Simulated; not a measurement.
**ClH₂NOSi: density, localisation and related maps**

Input file:

```
crystal:
  periodic: [false, false, false]
  atoms:
    - {symbol: Cl, position_ang: [-0.846072, -0.496436, 0.173480]}
    - {symbol: N, position_ang: [-2.198269, 1.581279, 1.857791]}
    - {symbol: O, position_ang: [-1.928708, 2.298616, -0.926241]}
    - {symbol: Si, position_ang: [-1.737703, 1.349117, 0.255381]}
    - {symbol: H, position_ang: [-2.038654, 0.903524, 2.594908]}
    - {symbol: H, position_ang: [-2.666162, 2.429823, 2.160056]}
basis:
  gaussian:
    orbitals: def2-TZVPD
hamiltonian:
  xc: pbe0
output:
  forces: true
  orbitals: {seedname: orbitals}
```

Run with:

```sh
dft run input.yaml --threads 1 --pin off --max-ram 2610MiB --events-out events.jsonl --progress --plain --runs-dir runs
```

Geometry: B3LYP-D3(BJ)/def2-SVP.

Method: isolated molecule in a Gaussian basis; Kohn-Sham density functional theory, functional PBE0.

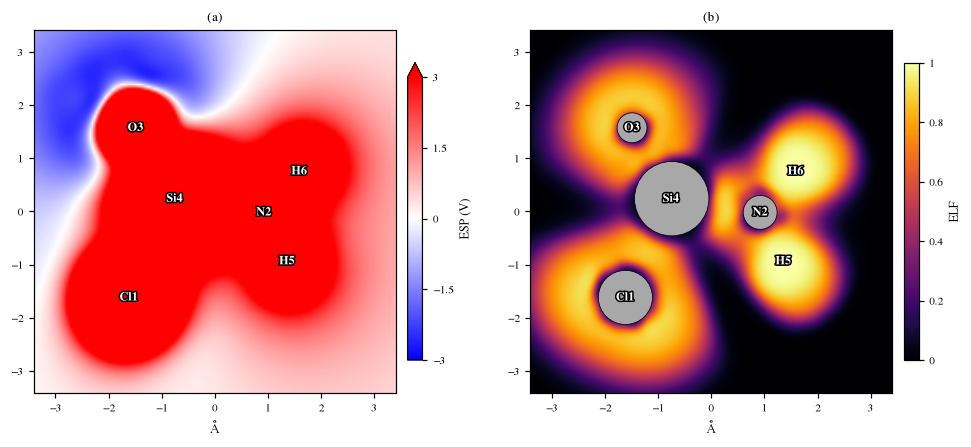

Figure 1. (a) electrostatic potential; (b) electron localisation function on the molecular plane. Grey discs cover the atomic cores in the ELF map.

Question: Read the bonding off the picture.

Answer: The plane passes through Cl, N, O, Si and H nuclei.
Si–O (1.53 Å): the ELF peaks at about 0.80 between the atoms, as expected for a short, strongly polar bond.
Si–N (1.68 Å): the ELF peaks at about 0.90 between the atoms: a polar covalent bond.
Si–Cl (2.05 Å): the ELF peaks at about 0.85 between the atoms (a shared but strongly polarised pair).
N–H (1.01 Å): the ELF climbs to about 1 towards the hydrogen, as it does in any bond to H (an ordinary covalent bond to hydrogen).
The ELF also peaks beside Cl1 and O3, away from the bonds: lone-pair regions.
In this plane, outside the dense part of the molecule, the potential is most negative (−2.6 V) near O3.

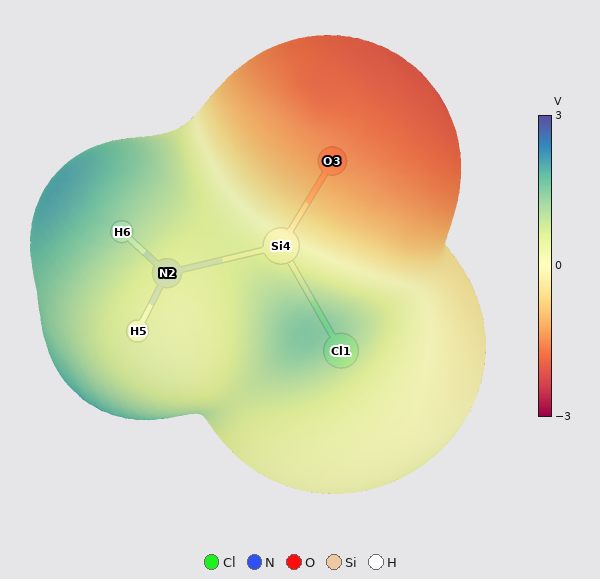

Figure 2. The molecular electrostatic potential painted on the density surface at 0.001 e/bohr³, seen at a tilt; red is negative and blue positive.

Question: Which sites attract a positive test charge, and which a negative one?

Answer: A positive charge is drawn to the negative regions and a negative charge to the positive ones. The most negative region (about −2.0 V) lies over O3, the most positive (about +2.1 V) over H5 and H6. O3 is a likely acceptor of a hydrogen bond.

Question: What dipole moment does the calculation give?

Answer: Its dipole moment is 4.78 D.

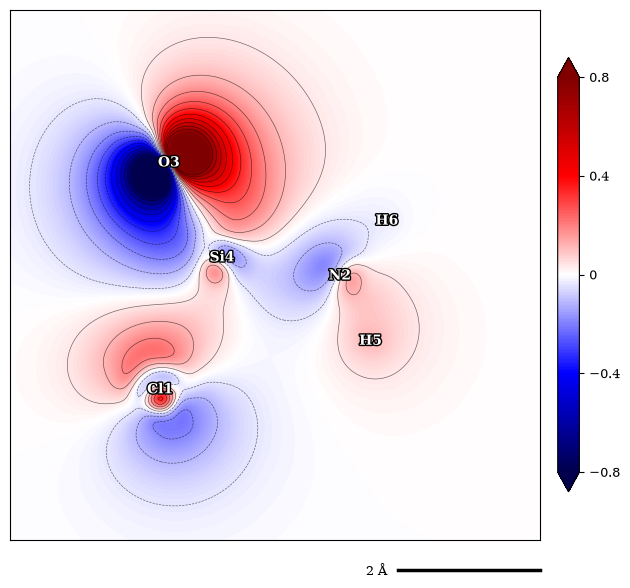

Figure 3. One frontier orbital on the molecular plane (values in Å⁻³ᐟ²; the overall sign is arbitrary).

Question: Which orbital is it: HOMO or LUMO?

Answer: The HOMO, at −8.43 eV. Its weight (Hirshfeld) is mainly on O3 (about 75 %), Si4 (about 15 %) and Cl1 (about 5 %); it is symmetric in the molecular plane (an in-plane orbital: σ, lone-pair or in-plane π type); largely a lone pair of O3.

Timing: the run behind this (6 atoms in its input) needed 15 s (wall time) on one thread of Intel Xeon at 2.5 GHz (Skylake/Cascade Lake). The host was shared with other jobs. The program was a development build.
